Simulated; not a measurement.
# Molecular dynamics, with input and output: CH4FNO2Si (part 1 of 2)

System: CH4FNO2Si.
Method: UKS B3LYP/STO-3G.

It belongs to a series of runs on one base structure; here: dynamics from the start. Figures and captions count atoms from 1; the log counts them from 0 in places.

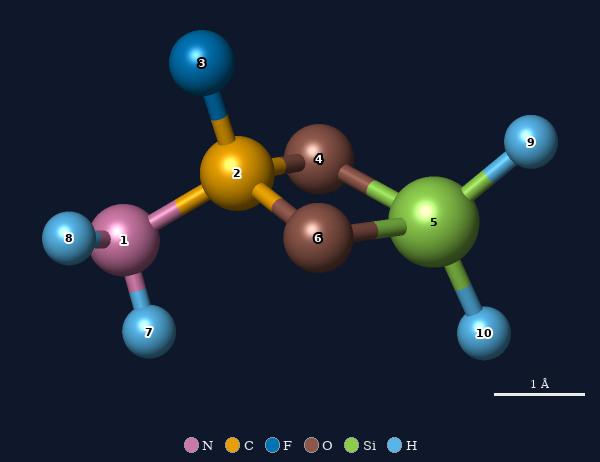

*The input geometry (ball-and-stick view, seen at a tilt; atoms are numbered from 1 in the order of the input).*

Input
```yaml
crystal:
  periodic: [false, false, false]
  atoms:
    - { symbol: "N", position_ang: [-0.027621, -1.849289, -0.283323] }
    - { symbol: C, position_ang: [-0.552614, -0.430821, -0.138271] }
    - { symbol: F, position_ang: [-1.944416, -0.504929, -0.163557] }
    - { symbol: O, position_ang: [-0.024127, 0.451685, -1.213998] }
    - { symbol: Si, position_ang: [0.512215, 1.561062, 0.024668] }
    - { symbol: O, position_ang: [-0.087766, 0.310566, 1.084328] }
    - { symbol: H, position_ang: [0.974615, -1.815279, 0.061856] }
    - { symbol: H, position_ang: [-0.529415, -2.405787, 0.468229] }
    - { symbol: H, position_ang: [-0.181948, 2.83623, 0.083498] }
    - { symbol: H, position_ang: [1.944378, 1.795464, 0.079471] }
magnetization:
  spin_polarized: true
basis:
  gaussian: { orbitals: STO-3G }
hamiltonian:
  xc: b3lyp
md:
  timestep: 0.25
  n_steps: 217
  ensemble: nvt_langevin
  temperature: 1500.0
  initial_velocities: maxwell_boltzmann
  seed: 916038
  friction: 0.02
  masses: [{ species: H, mass: 2.014 }]
```

Launch command:
```bash
dft run input.yaml --threads 1 --pin off --max-ram 2048MiB --backend cpu --events-out ev --progress --plain --runs-dir out
```

What the program printed
```
Engine: dft, x86_64-unknown-linux-gnu
Functional definition: B3LYP
  parameter a0 = 0.2
  parameter ax = 0.72
  parameter ac = 0.81
  exchange = (1 - a0 - ax)*slater_x + ax*b88_x + a0*exact_x
  correlation = (1 - ac)*vwn_rpa_c + ac*lyp_c
565 factors; integrals over basis functions are off by at most 1.0e-5 eV
mean field evaluation 1: about -17054.4769 eV, gradient 3.1e1 eV
mean field evaluation 2: about -17050.2236 eV, gradient 4.2e1 eV
mean field evaluation 4: about -17060.3500 eV, gradient 1.1e0 eV
mean field evaluation 8: about -17060.3317 eV, gradient 4.9e-2 eV
mean field -17060.33172810 eV, -626.9556270996 hartree, gradient 3.9e-5 eV, S^2 0.000000; 0 other end points of the search recorded, 0 dependent functions left out
the calculation of the forces begins
reference -17060.33190085 eV, -626.9556334479 hartree; 28, 28 occupied and 10, 10 virtual orbitals, 565 factors
md step     0: t =     0.00 fs  T =  1350.0 K  F+E_penalty+E_count = -17060.33172810 eV  E_kin = 1.745010 eV  (25 SCF iters)
these checks for a lower state are left out or cut short: starts, cluster_reference, orbital_swaps, neighbouring_geometries, increment
565 factors; integrals over basis functions are off by at most 1.0e-5 eV
mean field evaluation 16: about -17060.3455 eV, gradient 4.0e-3 eV
mean field -17060.32004908 eV, -626.9551979033 hartree, gradient 1.0e-5 eV, S^2 0.000000; 0 other end points of the search recorded, 0 dependent functions left out
the calculation of the forces begins
reference -17060.32022205 eV, -626.9552042601 hartree; 28, 28 occupied and 10, 10 virtual orbitals, 565 factors
md step     1: t =     0.25 fs  T =  1358.9 K  F+E_penalty+E_count = -17060.32004908 eV  E_kin = 1.756504 eV  (29 SCF iters)
[... from here on the SCF iterations and repeated set-up lines of each step are left out, up to the last step ...]
md step     2: t =     0.50 fs  T =  1349.5 K  F+E_penalty+E_count = -17060.28286311 eV  E_kin = 1.744372 eV  (28 SCF iters)
md step     3: t =     0.75 fs  T =  1301.9 K  F+E_penalty+E_count = -17060.21970286 eV  E_kin = 1.682797 eV  (29 SCF iters)
md step     4: t =     1.00 fs  T =  1229.4 K  F+E_penalty+E_count = -17060.13524003 eV  E_kin = 1.589106 eV  (28 SCF iters)
md step     5: t =     1.25 fs  T =  1146.5 K  F+E_penalty+E_count = -17060.03156044 eV  E_kin = 1.481939 eV  (27 SCF iters)
md step     6: t =     1.50 fs  T =  1038.9 K  F+E_penalty+E_count = -17059.91378908 eV  E_kin = 1.342941 eV  (27 SCF iters)
md step     7: t =     1.75 fs  T =   982.3 K  F+E_penalty+E_count = -17059.79150041 eV  E_kin = 1.269711 eV  (27 SCF iters)
md step     8: t =     2.00 fs  T =   909.8 K  F+E_penalty+E_count = -17059.67204689 eV  E_kin = 1.176009 eV  (27 SCF iters)
md step     9: t =     2.25 fs  T =   818.3 K  F+E_penalty+E_count = -17059.57095837 eV  E_kin = 1.057699 eV  (27 SCF iters)
md step    10: t =     2.50 fs  T =   808.8 K  F+E_penalty+E_count = -17059.50657692 eV  E_kin = 1.045459 eV  (28 SCF iters)
md step    11: t =     2.75 fs  T =   790.8 K  F+E_penalty+E_count = -17059.48967543 eV  E_kin = 1.022195 eV  (22 SCF iters)
md step    12: t =     3.00 fs  T =   899.0 K  F+E_penalty+E_count = -17059.51452586 eV  E_kin = 1.162046 eV  (22 SCF iters)
md step    13: t =     3.25 fs  T =   959.0 K  F+E_penalty+E_count = -17059.56705175 eV  E_kin = 1.239650 eV  (28 SCF iters)
md step    14: t =     3.50 fs  T =  1067.4 K  F+E_penalty+E_count = -17059.64264647 eV  E_kin = 1.379661 eV  (28 SCF iters)
md step    15: t =     3.75 fs  T =  1165.9 K  F+E_penalty+E_count = -17059.73354268 eV  E_kin = 1.507039 eV  (28 SCF iters)
md step    16: t =     4.00 fs  T =  1237.9 K  F+E_penalty+E_count = -17059.81952952 eV  E_kin = 1.600170 eV  (28 SCF iters)
md step    17: t =     4.25 fs  T =  1385.4 K  F+E_penalty+E_count = -17059.88746035 eV  E_kin = 1.790714 eV  (28 SCF iters)
md step    18: t =     4.50 fs  T =  1452.9 K  F+E_penalty+E_count = -17059.93199882 eV  E_kin = 1.878004 eV  (25 SCF iters)
md step    19: t =     4.75 fs  T =  1545.3 K  F+E_penalty+E_count = -17059.94678937 eV  E_kin = 1.997415 eV  (29 SCF iters)
md step    20: t =     5.00 fs  T =  1539.9 K  F+E_penalty+E_count = -17059.93170523 eV  E_kin = 1.990440 eV  (29 SCF iters)
md step    21: t =     5.25 fs  T =  1541.2 K  F+E_penalty+E_count = -17059.88952374 eV  E_kin = 1.992174 eV  (28 SCF iters)
md step    22: t =     5.50 fs  T =  1454.2 K  F+E_penalty+E_count = -17059.82365716 eV  E_kin = 1.879717 eV  (28 SCF iters)
md step    23: t =     5.75 fs  T =  1408.1 K  F+E_penalty+E_count = -17059.73855737 eV  E_kin = 1.820093 eV  (28 SCF iters)
md step    24: t =     6.00 fs  T =  1473.2 K  F+E_penalty+E_count = -17059.63329900 eV  E_kin = 1.904323 eV  (29 SCF iters)
md step    25: t =     6.25 fs  T =  1365.2 K  F+E_penalty+E_count = -17059.51181277 eV  E_kin = 1.764708 eV  (29 SCF iters)
md step    26: t =     6.50 fs  T =  1276.3 K  F+E_penalty+E_count = -17059.38374367 eV  E_kin = 1.649700 eV  (28 SCF iters)
md step    27: t =     6.75 fs  T =  1135.5 K  F+E_penalty+E_count = -17059.25394410 eV  E_kin = 1.467691 eV  (29 SCF iters)
md step    28: t =     7.00 fs  T =   990.1 K  F+E_penalty+E_count = -17059.12815601 eV  E_kin = 1.279827 eV  (29 SCF iters)
md step    29: t =     7.25 fs  T =   913.0 K  F+E_penalty+E_count = -17059.00905212 eV  E_kin = 1.180082 eV  (29 SCF iters)
md step    30: t =     7.50 fs  T =   845.8 K  F+E_penalty+E_count = -17058.89798920 eV  E_kin = 1.093305 eV  (23 SCF iters)
md step    31: t =     7.75 fs  T =   813.6 K  F+E_penalty+E_count = -17058.79898191 eV  E_kin = 1.051723 eV  (22 SCF iters)
md step    32: t =     8.00 fs  T =   762.5 K  F+E_penalty+E_count = -17058.71293556 eV  E_kin = 0.985552 eV  (23 SCF iters)
md step    33: t =     8.25 fs  T =   663.8 K  F+E_penalty+E_count = -17058.64867802 eV  E_kin = 0.858056 eV  (23 SCF iters)
md step    34: t =     8.50 fs  T =   665.8 K  F+E_penalty+E_count = -17058.60412121 eV  E_kin = 0.860661 eV  (23 SCF iters)
md step    35: t =     8.75 fs  T =   633.8 K  F+E_penalty+E_count = -17058.57074762 eV  E_kin = 0.819298 eV  (23 SCF iters)
md step    36: t =     9.00 fs  T =   628.0 K  F+E_penalty+E_count = -17058.55338950 eV  E_kin = 0.811797 eV  (23 SCF iters)
md step    37: t =     9.25 fs  T =   652.2 K  F+E_penalty+E_count = -17058.55601396 eV  E_kin = 0.843033 eV  (23 SCF iters)
md step    38: t =     9.50 fs  T =   671.9 K  F+E_penalty+E_count = -17058.58045902 eV  E_kin = 0.868533 eV  (27 SCF iters)
md step    39: t =     9.75 fs  T =   788.3 K  F+E_penalty+E_count = -17058.62254782 eV  E_kin = 1.018974 eV  (23 SCF iters)
md step    40: t =    10.00 fs  T =   777.2 K  F+E_penalty+E_count = -17058.67342796 eV  E_kin = 1.004654 eV  (23 SCF iters)
md step    41: t =    10.25 fs  T =   854.3 K  F+E_penalty+E_count = -17058.73390732 eV  E_kin = 1.104226 eV  (23 SCF iters)
md step    42: t =    10.50 fs  T =   895.2 K  F+E_penalty+E_count = -17058.80400426 eV  E_kin = 1.157080 eV  (22 SCF iters)
md step    43: t =    10.75 fs  T =   944.0 K  F+E_penalty+E_count = -17058.87651552 eV  E_kin = 1.220259 eV  (22 SCF iters)
md step    44: t =    11.00 fs  T =   998.3 K  F+E_penalty+E_count = -17058.94986393 eV  E_kin = 1.290445 eV  (29 SCF iters)
md step    45: t =    11.25 fs  T =  1092.3 K  F+E_penalty+E_count = -17059.02087729 eV  E_kin = 1.411901 eV  (28 SCF iters)
md step    46: t =    11.50 fs  T =  1200.8 K  F+E_penalty+E_count = -17059.08931498 eV  E_kin = 1.552093 eV  (29 SCF iters)
md step    47: t =    11.75 fs  T =  1275.1 K  F+E_penalty+E_count = -17059.15394624 eV  E_kin = 1.648246 eV  (29 SCF iters)
md step    48: t =    12.00 fs  T =  1348.4 K  F+E_penalty+E_count = -17059.20861686 eV  E_kin = 1.742967 eV  (28 SCF iters)
md step    49: t =    12.25 fs  T =  1366.2 K  F+E_penalty+E_count = -17059.24712103 eV  E_kin = 1.765993 eV  (29 SCF iters)
md step    50: t =    12.50 fs  T =  1325.1 K  F+E_penalty+E_count = -17059.26640519 eV  E_kin = 1.712789 eV  (28 SCF iters)
md step    51: t =    12.75 fs  T =  1425.7 K  F+E_penalty+E_count = -17059.26617986 eV  E_kin = 1.842878 eV  (28 SCF iters)
md step    52: t =    13.00 fs  T =  1418.1 K  F+E_penalty+E_count = -17059.24088837 eV  E_kin = 1.833008 eV  (28 SCF iters)
md step    53: t =    13.25 fs  T =  1426.5 K  F+E_penalty+E_count = -17059.18957508 eV  E_kin = 1.843897 eV  (28 SCF iters)
md step    54: t =    13.50 fs  T =  1268.4 K  F+E_penalty+E_count = -17059.11541999 eV  E_kin = 1.639503 eV  (28 SCF iters)
md step    55: t =    13.75 fs  T =  1122.4 K  F+E_penalty+E_count = -17059.02455484 eV  E_kin = 1.450810 eV  (28 SCF iters)
md step    56: t =    14.00 fs  T =  1062.6 K  F+E_penalty+E_count = -17058.92199038 eV  E_kin = 1.373455 eV  (28 SCF iters)
md step    57: t =    14.25 fs  T =  1092.8 K  F+E_penalty+E_count = -17058.81145073 eV  E_kin = 1.412528 eV  (29 SCF iters)
md step    58: t =    14.50 fs  T =  1087.8 K  F+E_penalty+E_count = -17058.69891222 eV  E_kin = 1.406063 eV  (29 SCF iters)
md step    59: t =    14.75 fs  T =   997.9 K  F+E_penalty+E_count = -17058.59966404 eV  E_kin = 1.289833 eV  (25 SCF iters)
md step    60: t =    15.00 fs  T =   915.5 K  F+E_penalty+E_count = -17058.53114211 eV  E_kin = 1.183325 eV  (22 SCF iters)
md step    61: t =    15.25 fs  T =   921.1 K  F+E_penalty+E_count = -17058.50183217 eV  E_kin = 1.190628 eV  (22 SCF iters)
md step    62: t =    15.50 fs  T =   884.1 K  F+E_penalty+E_count = -17058.51861616 eV  E_kin = 1.142736 eV  (22 SCF iters)
md step    63: t =    15.75 fs  T =   887.2 K  F+E_penalty+E_count = -17058.57371689 eV  E_kin = 1.146795 eV  (24 SCF iters)
md step    64: t =    16.00 fs  T =   998.8 K  F+E_penalty+E_count = -17058.65047619 eV  E_kin = 1.291014 eV  (22 SCF iters)
md step    65: t =    16.25 fs  T =  1016.0 K  F+E_penalty+E_count = -17058.73867507 eV  E_kin = 1.313262 eV  (29 SCF iters)
md step    66: t =    16.50 fs  T =  1081.9 K  F+E_penalty+E_count = -17058.83787165 eV  E_kin = 1.398428 eV  (29 SCF iters)
md step    67: t =    16.75 fs  T =  1130.2 K  F+E_penalty+E_count = -17058.94018466 eV  E_kin = 1.460936 eV  (29 SCF iters)
md step    68: t =    17.00 fs  T =  1233.8 K  F+E_penalty+E_count = -17059.02857399 eV  E_kin = 1.594784 eV  (28 SCF iters)
md step    69: t =    17.25 fs  T =  1262.1 K  F+E_penalty+E_count = -17059.09353857 eV  E_kin = 1.631357 eV  (28 SCF iters)
md step    70: t =    17.50 fs  T =  1233.6 K  F+E_penalty+E_count = -17059.13194999 eV  E_kin = 1.594615 eV  (29 SCF iters)
md step    71: t =    17.75 fs  T =  1290.4 K  F+E_penalty+E_count = -17059.14500119 eV  E_kin = 1.667935 eV  (29 SCF iters)
md step    72: t =    18.00 fs  T =  1331.0 K  F+E_penalty+E_count = -17059.13493000 eV  E_kin = 1.720486 eV  (29 SCF iters)
md step    73: t =    18.25 fs  T =  1234.2 K  F+E_penalty+E_count = -17059.10509804 eV  E_kin = 1.595366 eV  (29 SCF iters)
md step    74: t =    18.50 fs  T =  1193.4 K  F+E_penalty+E_count = -17059.06062261 eV  E_kin = 1.542638 eV  (29 SCF iters)
md step    75: t =    18.75 fs  T =  1245.2 K  F+E_penalty+E_count = -17059.00529184 eV  E_kin = 1.609592 eV  (29 SCF iters)
md step    76: t =    19.00 fs  T =  1146.9 K  F+E_penalty+E_count = -17058.94056376 eV  E_kin = 1.482419 eV  (29 SCF iters)
md step    77: t =    19.25 fs  T =  1149.9 K  F+E_penalty+E_count = -17058.87074689 eV  E_kin = 1.486329 eV  (30 SCF iters)
md step    78: t =    19.50 fs  T =  1043.1 K  F+E_penalty+E_count = -17058.79840725 eV  E_kin = 1.348296 eV  (27 SCF iters)
md step    79: t =    19.75 fs  T =  1015.4 K  F+E_penalty+E_count = -17058.72661626 eV  E_kin = 1.312467 eV  (30 SCF iters)
md step    80: t =    20.00 fs  T =   942.1 K  F+E_penalty+E_count = -17058.65723284 eV  E_kin = 1.217781 eV  (30 SCF iters)
md step    81: t =    20.25 fs  T =   899.6 K  F+E_penalty+E_count = -17058.59260704 eV  E_kin = 1.162802 eV  (23 SCF iters)
md step    82: t =    20.50 fs  T =   873.0 K  F+E_penalty+E_count = -17058.53548361 eV  E_kin = 1.128430 eV  (24 SCF iters)
md step    83: t =    20.75 fs  T =   839.3 K  F+E_penalty+E_count = -17058.48631849 eV  E_kin = 1.084939 eV  (24 SCF iters)
md step    84: t =    21.00 fs  T =   828.7 K  F+E_penalty+E_count = -17058.44174878 eV  E_kin = 1.071149 eV  (25 SCF iters)
md step    85: t =    21.25 fs  T =   798.8 K  F+E_penalty+E_count = -17058.40184631 eV  E_kin = 1.032567 eV  (24 SCF iters)
md step    86: t =    21.50 fs  T =   822.7 K  F+E_penalty+E_count = -17058.36989479 eV  E_kin = 1.063428 eV  (25 SCF iters)
md step    87: t =    21.75 fs  T =   748.8 K  F+E_penalty+E_count = -17058.34315285 eV  E_kin = 0.967872 eV  (25 SCF iters)
md step    88: t =    22.00 fs  T =   758.0 K  F+E_penalty+E_count = -17058.31850520 eV  E_kin = 0.979779 eV  (25 SCF iters)
md step    89: t =    22.25 fs  T =   801.9 K  F+E_penalty+E_count = -17058.29970070 eV  E_kin = 1.036574 eV  (24 SCF iters)
md step    90: t =    22.50 fs  T =   791.3 K  F+E_penalty+E_count = -17058.28913064 eV  E_kin = 1.022833 eV  (24 SCF iters)
md step    91: t =    22.75 fs  T =   818.7 K  F+E_penalty+E_count = -17058.28658785 eV  E_kin = 1.058219 eV  (25 SCF iters)
md step    92: t =    23.00 fs  T =   866.9 K  F+E_penalty+E_count = -17058.29371022 eV  E_kin = 1.120531 eV  (24 SCF iters)
md step    93: t =    23.25 fs  T =   895.2 K  F+E_penalty+E_count = -17058.31000153 eV  E_kin = 1.157128 eV  (25 SCF iters)
md step    94: t =    23.50 fs  T =   963.2 K  F+E_penalty+E_count = -17058.33590988 eV  E_kin = 1.244995 eV  (25 SCF iters)
md step    95: t =    23.75 fs  T =   989.4 K  F+E_penalty+E_count = -17058.36937506 eV  E_kin = 1.278921 eV  (26 SCF iters)
md step    96: t =    24.00 fs  T =   998.4 K  F+E_penalty+E_count = -17058.40705696 eV  E_kin = 1.290547 eV  (26 SCF iters)
md step    97: t =    24.25 fs  T =  1047.5 K  F+E_penalty+E_count = -17058.45207250 eV  E_kin = 1.353962 eV  (26 SCF iters)
md step    98: t =    24.50 fs  T =  1053.8 K  F+E_penalty+E_count = -17058.50283641 eV  E_kin = 1.362091 eV  (31 SCF iters)
md step    99: t =    24.75 fs  T =  1079.9 K  F+E_penalty+E_count = -17058.55803951 eV  E_kin = 1.395848 eV  (27 SCF iters)
md step   100: t =    25.00 fs  T =  1071.1 K  F+E_penalty+E_count = -17058.61429598 eV  E_kin = 1.384496 eV  (30 SCF iters)
md step   101: t =    25.25 fs  T =  1128.7 K  F+E_penalty+E_count = -17058.66833324 eV  E_kin = 1.458901 eV  (31 SCF iters)
md step   102: t =    25.50 fs  T =  1162.6 K  F+E_penalty+E_count = -17058.71640538 eV  E_kin = 1.502819 eV  (31 SCF iters)
md step   103: t =    25.75 fs  T =  1187.7 K  F+E_penalty+E_count = -17058.75239666 eV  E_kin = 1.535258 eV  (31 SCF iters)
md step   104: t =    26.00 fs  T =  1105.9 K  F+E_penalty+E_count = -17058.77678245 eV  E_kin = 1.429464 eV  (31 SCF iters)
md step   105: t =    26.25 fs  T =  1186.8 K  F+E_penalty+E_count = -17058.79151910 eV  E_kin = 1.534026 eV  (31 SCF iters)
md step   106: t =    26.50 fs  T =  1269.2 K  F+E_penalty+E_count = -17058.79395715 eV  E_kin = 1.640614 eV  (31 SCF iters)
md step   107: t =    26.75 fs  T =  1305.1 K  F+E_penalty+E_count = -17058.77865577 eV  E_kin = 1.686955 eV  (30 SCF iters)
md step   108: t =    27.00 fs  T =  1245.8 K  F+E_penalty+E_count = -17058.74429814 eV  E_kin = 1.610355 eV  (31 SCF iters)
md step   109: t =    27.25 fs  T =  1214.6 K  F+E_penalty+E_count = -17058.69417140 eV  E_kin = 1.570011 eV  (31 SCF iters)
md step   110: t =    27.50 fs  T =  1189.0 K  F+E_penalty+E_count = -17058.63479110 eV  E_kin = 1.536905 eV  (31 SCF iters)
md step   111: t =    27.75 fs  T =  1170.8 K  F+E_penalty+E_count = -17058.57015522 eV  E_kin = 1.513380 eV  (31 SCF iters)
md step   112: t =    28.00 fs  T =  1120.7 K  F+E_penalty+E_count = -17058.50072068 eV  E_kin = 1.448630 eV  (31 SCF iters)
md step   113: t =    28.25 fs  T =  1041.5 K  F+E_penalty+E_count = -17058.43537454 eV  E_kin = 1.346240 eV  (30 SCF iters)
md step   114: t =    28.50 fs  T =   919.5 K  F+E_penalty+E_count = -17058.38484422 eV  E_kin = 1.188515 eV  (25 SCF iters)
md step   115: t =    28.75 fs  T =   933.0 K  F+E_penalty+E_count = -17058.35904641 eV  E_kin = 1.206053 eV  (24 SCF iters)
md step   116: t =    29.00 fs  T =   947.1 K  F+E_penalty+E_count = -17058.36400717 eV  E_kin = 1.224206 eV  (25 SCF iters)
md step   117: t =    29.25 fs  T =   933.6 K  F+E_penalty+E_count = -17058.40015600 eV  E_kin = 1.206732 eV  (25 SCF iters)
md step   118: t =    29.50 fs  T =   893.1 K  F+E_penalty+E_count = -17058.46282092 eV  E_kin = 1.154370 eV  (27 SCF iters)
md step   119: t =    29.75 fs  T =  1003.6 K  F+E_penalty+E_count = -17058.54450506 eV  E_kin = 1.297290 eV  (30 SCF iters)
md step   120: t =    30.00 fs  T =  1033.7 K  F+E_penalty+E_count = -17058.63961919 eV  E_kin = 1.336183 eV  (31 SCF iters)
md step   121: t =    30.25 fs  T =  1141.4 K  F+E_penalty+E_count = -17058.74084215 eV  E_kin = 1.475351 eV  (31 SCF iters)
md step   122: t =    30.50 fs  T =  1141.5 K  F+E_penalty+E_count = -17058.84185779 eV  E_kin = 1.475487 eV  (31 SCF iters)
md step   123: t =    30.75 fs  T =  1185.1 K  F+E_penalty+E_count = -17058.93902921 eV  E_kin = 1.531852 eV  (31 SCF iters)
md step   124: t =    31.00 fs  T =  1313.5 K  F+E_penalty+E_count = -17059.03206581 eV  E_kin = 1.697812 eV  (31 SCF iters)
md step   125: t =    31.25 fs  T =  1445.4 K  F+E_penalty+E_count = -17059.11351395 eV  E_kin = 1.868340 eV  (31 SCF iters)
md step   126: t =    31.50 fs  T =  1408.3 K  F+E_penalty+E_count = -17059.17703697 eV  E_kin = 1.820431 eV  (31 SCF iters)
md step   127: t =    31.75 fs  T =  1446.3 K  F+E_penalty+E_count = -17059.22305309 eV  E_kin = 1.869436 eV  (31 SCF iters)
md step   128: t =    32.00 fs  T =  1506.9 K  F+E_penalty+E_count = -17059.25093434 eV  E_kin = 1.947790 eV  (31 SCF iters)
md step   129: t =    32.25 fs  T =  1454.4 K  F+E_penalty+E_count = -17059.26134391 eV  E_kin = 1.879915 eV  (30 SCF iters)
md step   130: t =    32.50 fs  T =  1493.6 K  F+E_penalty+E_count = -17059.25771086 eV  E_kin = 1.930692 eV  (30 SCF iters)
md step   131: t =    32.75 fs  T =  1490.9 K  F+E_penalty+E_count = -17059.24625250 eV  E_kin = 1.927101 eV  (31 SCF iters)
md step   132: t =    33.00 fs  T =  1462.0 K  F+E_penalty+E_count = -17059.23192108 eV  E_kin = 1.889804 eV  (30 SCF iters)
md step   133: t =    33.25 fs  T =  1393.1 K  F+E_penalty+E_count = -17059.21624058 eV  E_kin = 1.800687 eV  (30 SCF iters)
md step   134: t =    33.50 fs  T =  1376.9 K  F+E_penalty+E_count = -17059.19877906 eV  E_kin = 1.779787 eV  (31 SCF iters)
md step   135: t =    33.75 fs  T =  1467.0 K  F+E_penalty+E_count = -17059.17840699 eV  E_kin = 1.896221 eV  (30 SCF iters)
md step   136: t =    34.00 fs  T =  1422.4 K  F+E_penalty+E_count = -17059.15792226 eV  E_kin = 1.838603 eV  (27 SCF iters)
md step   137: t =    34.25 fs  T =  1514.1 K  F+E_penalty+E_count = -17059.14146343 eV  E_kin = 1.957184 eV  (30 SCF iters)
md step   138: t =    34.50 fs  T =  1490.8 K  F+E_penalty+E_count = -17059.12689253 eV  E_kin = 1.927012 eV  (30 SCF iters)
md step   139: t =    34.75 fs  T =  1442.7 K  F+E_penalty+E_count = -17059.11492338 eV  E_kin = 1.864852 eV  (31 SCF iters)
md step   140: t =    35.00 fs  T =  1532.8 K  F+E_penalty+E_count = -17059.11045175 eV  E_kin = 1.981299 eV  (31 SCF iters)
md step   141: t =    35.25 fs  T =  1469.4 K  F+E_penalty+E_count = -17059.11068594 eV  E_kin = 1.899407 eV  (31 SCF iters)
md step   142: t =    35.50 fs  T =  1529.8 K  F+E_penalty+E_count = -17059.11761839 eV  E_kin = 1.977422 eV  (31 SCF iters)
md step   143: t =    35.75 fs  T =  1530.4 K  F+E_penalty+E_count = -17059.13169084 eV  E_kin = 1.978140 eV  (30 SCF iters)
md step   144: t =    36.00 fs  T =  1552.4 K  F+E_penalty+E_count = -17059.14754527 eV  E_kin = 2.006659 eV  (31 SCF iters)
md step   145: t =    36.25 fs  T =  1535.1 K  F+E_penalty+E_count = -17059.16562731 eV  E_kin = 1.984220 eV  (30 SCF iters)
md step   146: t =    36.50 fs  T =  1533.9 K  F+E_penalty+E_count = -17059.18867352 eV  E_kin = 1.982673 eV  (30 SCF iters)
md step   147: t =    36.75 fs  T =  1571.3 K  F+E_penalty+E_count = -17059.21679427 eV  E_kin = 2.031031 eV  (30 SCF iters)
md step   148: t =    37.00 fs  T =  1606.2 K  F+E_penalty+E_count = -17059.24930092 eV  E_kin = 2.076222 eV  (31 SCF iters)
```

Timing: the B3LYP/STO-3G dynamics run behind this (10 atoms in its input) took 17 min (wall time) on one thread (processor not recorded). The program was a development build.
